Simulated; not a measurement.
# O on Cu(111): change of the work function

Wanted: Δφ(θ) for O/Cu(111), starting from the fcc site.

Program: an electronic-structure code. Level of theory: plane-wave DFT, PBE, built-in PAW (set soft_1); PAW set soft_1. Results are calculated unless marked as measured.

## 1. Starting point

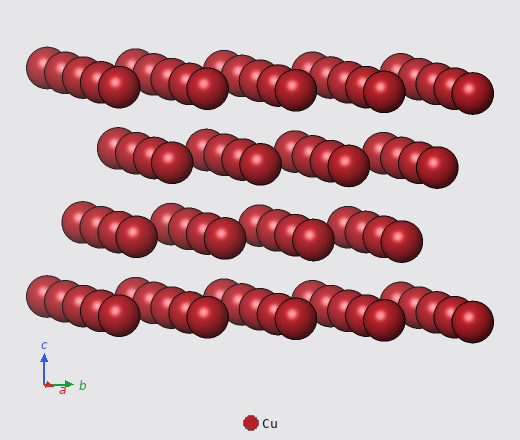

Start, viewed from the side, with the c axis up; copper red. 4×4×1 cells are drawn. Some periodic images of atoms are drawn too.

The cell holds 4 atoms: 4 Cu. Its edges and angles: a = 2.553 Å, b = 2.553 Å, c = 24.253 Å, α = 90.0°, β = 90.0°, γ = 60.0°. Vacuum lies along c.

## 2. The clean slab

The bare slab comes first, as the zero from which every change is counted. The two lowest layers are held at bulk places and the upper ones relax. The dipole correction removes the false field that a one-sided slab makes across the periodic vacuum, so each face gets a flat vacuum level of its own.

Contents of input.yaml:

```yaml
crystal:
  lattice:
    - [2.5526554801, 0.0, 0.0]
    - [1.27632774, 2.2106644929, 0.0]
    - [0.0, 0.0, 24.2527034153]
  atoms:
    - { symbol: Cu, position: [0.0, 0.0, 0.3710926508] }
    - { symbol: Cu, position: [0.3333333333, 0.3333333333, 0.4570308836] }
    - { symbol: Cu, position: [0.6666666667, 0.6666666667, 0.5429691164] }
    - { symbol: Cu, position: [0.0, 0.0, 0.6289073492] }
kpoints:
  mp_grid: { grid: [12, 12, 1] }
hamiltonian:
  xc: pbe
  pseudopotentials: { kind: paw, paw: { folder: soft_1 } }
scf:
  occupations: { method: fermi_dirac, width: 0.1 }
  convergence: { dr2_threshold: 1.0e-08 }
efield:
  axis: 3
  dipole_correction: true
  ramp_position: 0.97
  ramp_width: 0.06
relax:
  f_tol: 0.02
  max_steps: 60
  constraints: [{ sites: [0, 1] }]
output:
  write_potential: true
  write_density: true
  volumetric_format: npy
```

Run with:

```bash
$ dft run input.yaml --threads 4 --pin off --max-ram 16384MiB --backend cpu --events-out ev --progress --plain --runs-dir out
```

Numbers of over 12 decimals in the logs are rounded to 6 here.

What it wrote:

```text
Engine: dft, aarch64-unknown-linux-gnu
Pseudopotentials: kind: paw
Pseudopotential: Cu, paw, valence charge 19, recommended cutoff 420 eV (normal), soft_1/Cu.paw
Functional definition: PBE
  parameter kappa = 0.804
  parameter beta = 0.066725
  exchange = pbe_x(kappa = kappa, mu = beta*pi^2/3)
  correlation = pbe_c(beta = beta)
Crystal: 4 atoms, lattice volume = 136.860 Å³
Basis set: ecut = 420 eV, 2739 PW (Γ), exchange–correlation on 36×36×360 points (8 copies of the dense FFT grid, shifted against one another)
Bands: 46, of which v1, the nominal top of the filled ones, is band 38 counted from 1 (37 counted from 0)
Symmetry: 6 space group operations
k-points: 19 of 144 (time reversal used)
Non-local potential: Cu, projectors of the file, l = 0: 3, l = 1: 2, l = 2: 3, l = 3: 1
PAW form: soft (Blöchl's): semilocal exchange-correlation on the pseudo side does not see the compensation charge
PAW one-centre angular grid: Cu, 590 points (default); XC on 64 Gauss nodes
Initial density: superposition of atomic densities (neutral atoms: chi_scale 0, normalization atom)
Initial wavefunctions: pseudopotential atomic-orbital guess
Functional: x = pbe(κ = 0.804, μ = 0.219515), c = pbe(β = 0.066725)
SCF iter   1: F=—  HF=-26503.122135 eV  |F-HF|=—  |Δ(HF+E_count)|=         —  Δρ=1.49e-1  dr2=1.85e1  ethr=3.10e-3  p=0.000 e·Å  D=7.52e-14 V/Å  ΔV_dip=-0.00 eV  dr2_dipole=1.31e-7  V_vac-E_F(+/−)=4.32/4.32 eV  ⟨swp⟩=8.7  Hψ=3911  notcnv=0  defer=8
efield: sawtooth ramp at fractional position 0.9700 (set: `efield.ramp_position`, or a place that a band, a saddle search or an elastic batch's reference lends), width 0.0600; the density the first Hamiltonian is built on has a dipole p = 0.000 e·Å; the dipole correction subtracts the counter field D = 7.52e-14 V/Å, which shifts the + side's vacuum level by -0.00 eV against the − side's; the planar-averaged density in the ramp window peaks in size at 6.2e-5 e/Å³
preconditioner: auto → LDOS  [metal: Δε(μ)=0.092 eV  Ē_g=7.653 eV  σ=0.100 eV  W_gap=0.23  n_scr=18 (ndim 8)  ℏωp=21.1 eV  f_vac=0.613  D(μ)=1.73/eV (n_scr^D=10)  β→1.0]
SCF iter   2: F=—  HF=-26521.524225 eV  |F-HF|=—  |Δ(HF+E_count)|=    1.84e1  Δρ=2.96e-1  dr2=6.37e1  ethr=3.10e-3  p=-0.000 e·Å  D=-4.11e-5 V/Å  ΔV_dip=0.00 eV  dr2_dipole=3.53e-7  V_vac-E_F(+/−)=3.33/3.33 eV  ⟨swp⟩=4.0  Hψ=2932  notcnv=0  defer=27  recentre
SCF iter   3: F=—  HF=-26500.114215 eV  |F-HF|=—  |Δ(HF+E_count)|=    2.14e1  Δρ=4.31e-2  dr2=1.65e0  ethr=3.10e-3  p=-0.000 e·Å  D=-7.94e-6 V/Å  ΔV_dip=0.00 eV  dr2_dipole=1.95e-7  V_vac-E_F(+/−)=4.66/4.66 eV  ⟨swp⟩=4.0  Hψ=2434  notcnv=0  defer=29
SCF iter   4: F=—  HF=-26499.855258 eV  |F-HF|=—  |Δ(HF+E_count)|=   2.59e-1  Δρ=1.57e-2  dr2=1.82e-1  ethr=2.17e-3  p=-0.000 e·Å  D=-1.08e-5 V/Å  ΔV_dip=0.00 eV  dr2_dipole=5.14e-8  V_vac-E_F(+/−)=4.67/4.67 eV  ⟨swp⟩=2.1  Hψ=1542  notcnv=0  defer=28
SCF iter   5: F=—  HF=-26499.820979 eV  |F-HF|=—  |Δ(HF+E_count)|=   3.43e-2  Δρ=4.38e-3  dr2=1.22e-2  ethr=2.39e-4  p=-0.000 e·Å  D=-2.31e-6 V/Å  ΔV_dip=0.00 eV  dr2_dipole=1.16e-8  V_vac-E_F(+/−)=4.78/4.78 eV  ⟨swp⟩=2.0  Hψ=1495  notcnv=0  defer=28
SCF iter   6: F=—  HF=-26499.822692 eV  |F-HF|=—  |Δ(HF+E_count)|=   1.71e-3  Δρ=1.12e-3  dr2=6.48e-4  ethr=1.61e-5  p=-0.000 e·Å  D=-9.65e-7 V/Å  ΔV_dip=0.00 eV  dr2_dipole=1.48e-9  V_vac-E_F(+/−)=4.78/4.78 eV  ⟨swp⟩=2.0  Hψ=1326  notcnv=0  defer=28
SCF iter   7: F=—  HF=-26499.824184 eV  |F-HF|=—  |Δ(HF+E_count)|=   1.49e-3  Δρ=1.77e-4  dr2=2.89e-5  ethr=8.53e-7  p=0.000 e·Å  D=1.00e-6 V/Å  ΔV_dip=-0.00 eV  dr2_dipole=2.03e-10  V_vac-E_F(+/−)=4.79/4.79 eV  ⟨swp⟩=2.4  Hψ=1412  notcnv=0  defer=28
SCF iter   8: F=—  HF=-26499.824195 eV  |F-HF|=—  |Δ(HF+E_count)|=   1.10e-5  Δρ=9.45e-5  dr2=1.65e-5  ethr=3.80e-8  p=-0.000 e·Å  D=-3.60e-6 V/Å  ΔV_dip=0.00 eV  dr2_dipole=5.30e-10  V_vac-E_F(+/−)=4.79/4.79 eV  ⟨swp⟩=2.7  Hψ=1769  notcnv=0  defer=28
SCF iter   9: F=—  HF=-26499.824192 eV  |F-HF|=—  |Δ(HF+E_count)|=   3.43e-6  Δρ=4.75e-5  dr2=4.34e-6  ethr=2.17e-8  p=0.000 e·Å  D=3.13e-6 V/Å  ΔV_dip=-0.00 eV  dr2_dipole=1.37e-10  V_vac-E_F(+/−)=4.79/4.79 eV  ⟨swp⟩=1.1  Hψ=847  notcnv=0  defer=28
SCF iter  10: F=—  HF=-26499.824185 eV  |F-HF|=—  |Δ(HF+E_count)|=   7.11e-6  Δρ=1.24e-5  dr2=1.84e-7  ethr=5.71e-9  p=-0.000 e·Å  D=-2.59e-6 V/Å  ΔV_dip=0.00 eV  dr2_dipole=2.81e-10  V_vac-E_F(+/−)=4.79/4.79 eV  ⟨swp⟩=2.2  Hψ=1151  notcnv=0  defer=28
SCF iter  11: F=—  HF=-26499.824185 eV  |F-HF|=—  |Δ(HF+E_count)|=   5.75e-8  Δρ=6.89e-6  dr2=4.14e-8  ethr=2.42e-10  p=0.000 e·Å  D=3.45e-7 V/Å  ΔV_dip=-0.00 eV  dr2_dipole=3.75e-11  V_vac-E_F(+/−)=4.79/4.79 eV  ⟨swp⟩=2.2  Hψ=1320  notcnv=0  defer=28
SCF iter  12: F=-26499.824185 eV  HF=-26499.824185 eV  |F-HF|=2.84e-8  |Δ(HF+E_count)|=   5.71e-8  Δρ=2.08e-6  dr2=5.14e-9  ethr=1.32e-11  p=0.000 e·Å  D=5.09e-7 V/Å  ΔV_dip=-0.00 eV  dr2_dipole=1.68e-12  V_vac-E_F(+/−)=4.79/4.79 eV  ⟨swp⟩=9.6  Hψ=5636  notcnv=0
SCF 1 converged in 12 iterations: F = -26499.824185 eV  dr2 = 5.14e-9
  greatest PAW one-centre occupation: 1.000 electrons in one spin orbital (limit 2), on the Cu atom at site 3 (counted from 0), in its partial waves of l = 0
relax step   1: F+E_penalty+E_count = -26499.82418497 eV  Δ(F+E_penalty+E_count) = +0.000e0 eV  max|allowed force component| = 1.676e-2 eV/Å  Δτ_max = 0.0000 Å  (12 SCF iters, accepted)
NSCF: frozen V_eff on 19 k-points
the band table was solved once a step of the walk had ended and its energy, with any forces and stress, was formed, with the checks that follow a solve (4638 applications of the Hamiltonian). They found nothing against the state; the energy, forces and stress were not computed again (output.eigenvalues in the input reference)
WARN: The output density's exchange-correlation potential varies sharply where the density is thin. Do not read a vacuum level from v_tot or v_xc, or from such a field of the output density. On a cell that repeats whose density bears no net charge and no dipole along the vacuum's axis use v_es (v_loc + v_h of the components); under efield.dipole_correction with no amplitude use v_es + v_field, which holds any externa [...]
SCF converged after 12 iterations
Free energy (F): -26499.824185 eV
Harris-Foulkes:  -26499.824185 eV  (|F-HF|=2.84e-8)
Internal energy: -26499.785784 eV  (E = F + TS)
E sigma→0 (E₀):  -26499.804985 eV
Entropy (-TS):   -0.038401 eV (-9.600 meV/atom)
Fermi energy:    2.557641 eV
Dipole field:    D = 0.000003 V/Å  (p = 0.000002 e·Å, saw-weighted, corrected)
Work function:   Φ+ = 4.7857 eV   Φ− = 4.7858 eV
Levels:          The Fermi level and band energies are counted from a zero that moves with the ramp; work functions are not
--- Per-component energies (eV) ---
  E_band       = -2505.937009
  E_kinetic    = 1045.438387
  E_local      = -183466.085934  (includes V_loc(G=0)·N_el)
  E_nonlocal   = 3565.825320
  E_hartree    = 89838.752335
  E_xc         = -273.619854
  E_vxc        = -353.094544  (∫ρ·V_xc dr)
  E_paw        = -7265.250818  (= ΣΔE_a)
  E_vpaw       = -2975.516179  (= ΣTr[D̂ρ^β])
  E_aug_tail   = 0.003794  (compensation charges beyond the density's cutoff)
  E_efield     = 0.000000  (sawtooth field / dipole correction)
  E_vefield    = 0.000000  (∫n·V_field dr)
  E_ewald      = 70055.150985
  E_smearing   = -0.038401  (= −TS)
  E_closure    = 0.000000  (closes the sum)
  Σ components = -26499.824185   (vs F -26499.824185, Δ=0.00e0)
--- Forces (eV/Å), atoms counted from 1 ---
  atom   1  Cu     0.00000000     0.00000000     0.01674571
  atom   2  Cu     0.00000000     0.00000000     0.00833560
  atom   3  Cu     0.00000000     0.00000000    -0.00833707
  atom   4  Cu    -0.00000000    -0.00000000    -0.01675538
  max |Σ_I F_I| component: 1.11e-5 eV/Å
--- Band table (eV; the first three rows and the last of 19) ---
  k-point 0: bands = [... 34 lower, 0.5589, 0.8457, 0.8457, 0.9850, 0.9850, 1.3346, 2.3064, 6.7860, ... 4 higher]
  k-point 1: bands = [... 34 lower, 0.5642, 0.6294, 0.8160, 0.8431, 0.9881, 1.7667, 2.8566, 6.9647, ... 4 higher]
  k-point 2: bands = [... 34 lower, 0.4999, 0.5672, 0.8354, 0.9956, 1.0679, 2.4965, 3.9830, 7.5000, ... 4 higher]
  k-point 18: bands = [... 34 lower, 0.9015, 0.9078, 5.9815, 6.2293, 6.2293, 7.0066, 7.0066, 7.7558, ... 4 higher]
--- Relaxed structure (1 steps of the walk, 1 accepted, 0 SCFs on fresh bases) ---
  F+E_penalty+E_count = -26499.82418497 eV   max|allowed force component| = 1.676e-2 eV/Å
  atoms:
    - { symbol: Cu, position: [0.0, 0.0, 0.3710926508] }
    - { symbol: Cu, position: [0.333333, 0.333333, 0.4570308836] }
    - { symbol: Cu, position: [0.666667, 0.666667, 0.5429691164] }
    - { symbol: Cu, position: [0.0, 0.0, 0.6289073492] }
```

Wall time 5.6 s (4 threads of Arm Neoverse V1, shared host); peak memory 0.47 GiB.

Hardly anything moved in the relaxation; the energy changed by under 0.2 meV an atom.

This step gave:

| Property | Result |
| --- | --- |
| energy at zero smearing | -26499.8050 eV |
| work function, upper face | 4.786 eV |
| dipole along the normal | 1.98e-6 e·Å |

Running mean over 2.084 Å of the planar mean; the ramp of the sawtooth is left out. Table of electron's electrostatic potential energy less the Fermi level by z:

```tsv
z (Å)	electron's electrostatic potential energy less the Fermi level (eV)
4	4.79
6	4.73
8	-3.26
10	-9.71
12	-9.74
14	-9.72
16	-6.02
18	4.68
20	4.79
```

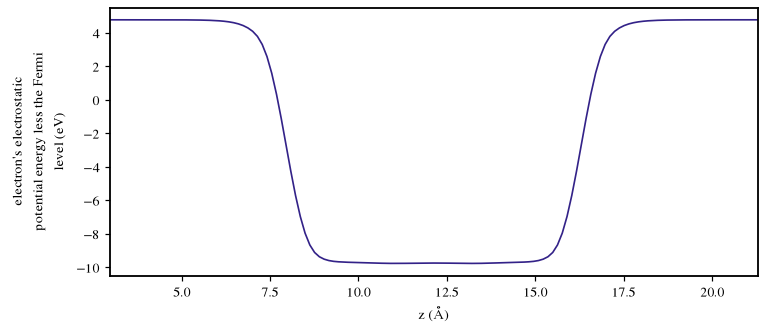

Electron's electrostatic potential energy less the Fermi level, plotted against z.

The work function of the upper face is 4.79 eV.

[end of part 1 of 4]

[Logs are printed without paths, hosts, clocks, repeated set-up lines and the standing remarks that a program may print on its own settings, such as how far it seeks lower states.]

[Hosts, paths, dates, database ids (printed as entryN), source tags and the programs' standing remarks are cut or masked in the printed files.]

[Maps of the electrostatic potential energy from the program leave out the sawtooth potential of an applied field or a dipole correction, so their vacuum need not be flat; planar profiles and work functions include it.]
